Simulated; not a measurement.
## Electronic structure of H$_{6}$InNOSi (SMILES [OH][InH][NH][SiH3]) in real space

Input file:

```
crystal:
  periodic: [false, false, false]
  atoms:
    - {symbol: O, position_ang: [-2.302644, 1.387592, 1.624312]}
    - {symbol: In, position_ang: [-1.524635, 0.487845, 0.035190]}
    - {symbol: N, position_ang: [0.421519, 0.000424, 0.322040]}
    - {symbol: Si, position_ang: [1.476026, -0.785964, -0.779526]}
    - {symbol: H, position_ang: [-1.683501, 1.494701, 2.349386]}
    - {symbol: H, position_ang: [-2.457659, 0.207101, -1.345779]}
    - {symbol: H, position_ang: [0.802730, 0.253492, 1.222748]}
    - {symbol: H, position_ang: [0.689485, -1.046891, -2.016771]}
    - {symbol: H, position_ang: [2.666185, 0.037579, -1.141029]}
    - {symbol: H, position_ang: [1.995693, -2.087179, -0.267372]}
basis:
  gaussian: {orbitals: def2-TZVPP}
hamiltonian: {xc: pbe0, dispersion: d4}
output: {orbitals: {seedname: orbitals}}
```

Run with:

```sh
dft run in.yaml --threads 4 --pin off --events-out ev --progress --plain --max-ram 10444MiB
```

Geometry: PBE0-D4/def2-TZVP; core potentials replace the inner electrons of In.

Level of theory: RKS PBE0-D4/def2-TZVPP.

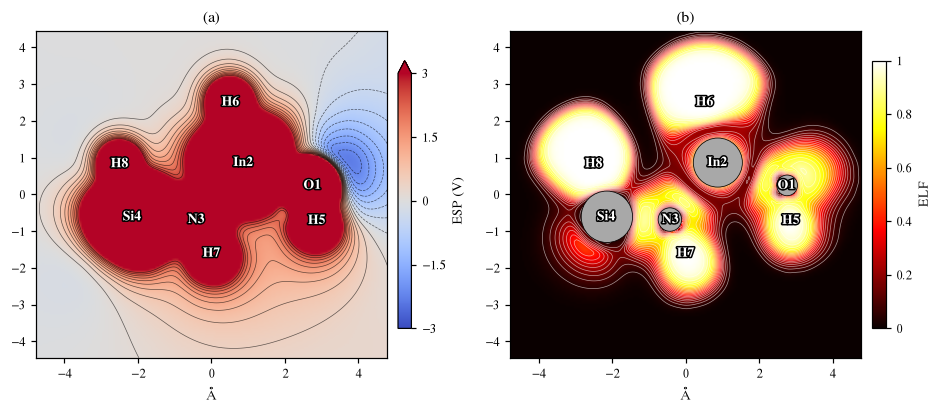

Figure 1. (a) electrostatic potential; (b) electron localisation function on the plane of atoms N3, Si4 and H8. Grey discs cover the atomic cores in the ELF map.

**Describe what can be read from this map.**

The plane passes through O, In, N, Si and H nuclei. Si–N (1.72 Å): the ELF peaks at about 0.90 between the atoms: a polar covalent bond. In–O (1.98 Å): the ELF peaks at about 0.85 in the valence shell of O, 0.6 Å from its nucleus, and drops to about 0.15 between the two atoms. In–N (2.03 Å): the ELF peaks at about 0.85 in the valence shell of N, 0.7 Å from its nucleus, and drops to about 0.15 between the two atoms. O–H (0.96 Å): the ELF climbs to about 1 towards the hydrogen, as it does in any bond to H (an ordinary covalent bond to hydrogen). N–H (1.01 Å): the ELF climbs to about 1 towards the hydrogen; an ordinary covalent bond to hydrogen. The ELF also peaks beside O1, away from the bonds: lone-pair regions. In this plane, outside the dense part of the molecule, the potential is most negative (−2.3 V) near O1.

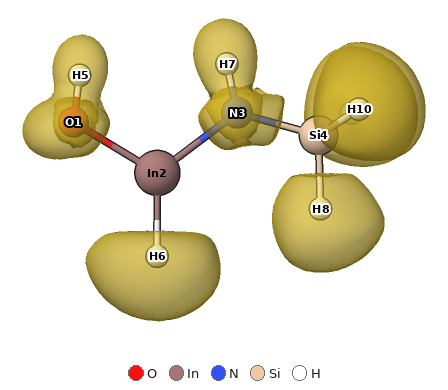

Figure 2. Isosurface of the electron localisation function at 0.75 (yellow), seen across its widest extent. Core shells and regions of very low density are left out.

**What do the ELF domains correspond to?**

The surface consists of four regions around hydrogen nuclei, one joined region spread over several atoms (H, N), in which their bonds and any lone pairs are merged and one joined region spread over several atoms (H, O), in which their bonds and any lone pairs are merged.

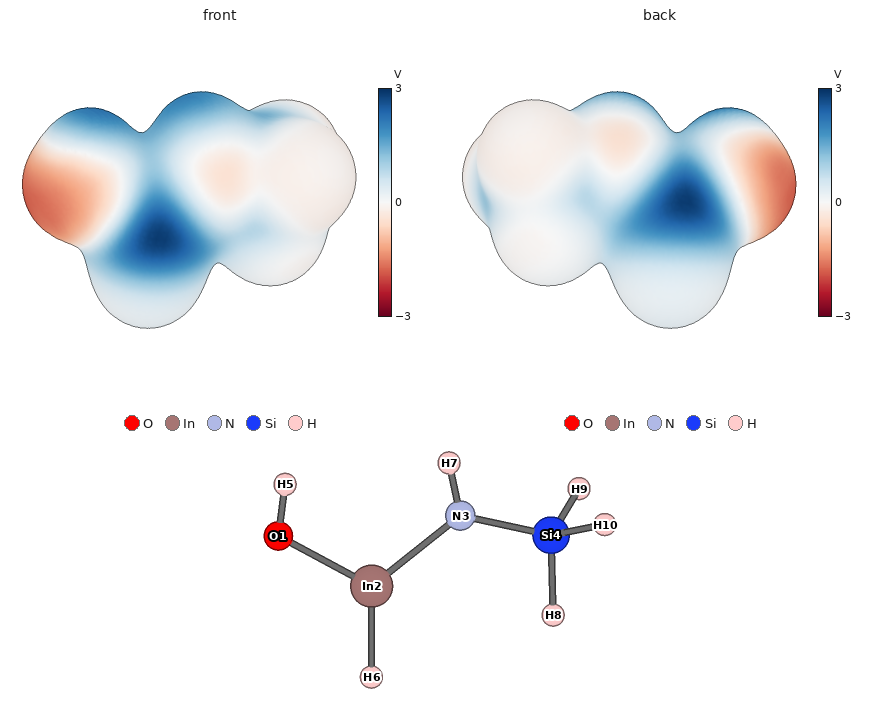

Figure 3. The molecular electrostatic potential painted on the density surface at 0.002 e/bohr³, seen from the front and from behind; red is negative and blue positive. The bare structure is drawn below in the same view.

**Describe the electrostatic potential map.**

The most negative region (about −1.8 V) lies over O1, the most positive (about +2.8 V) over In2. O1 is a likely acceptor of a hydrogen bond.

Cost: the PBE0-D4/def2-TZVPP single point behind this (10 atoms in its input) took 3 s (wall time) on 4 threads of Intel Xeon Platinum 8175M. The host was shared, and the program was a development build.
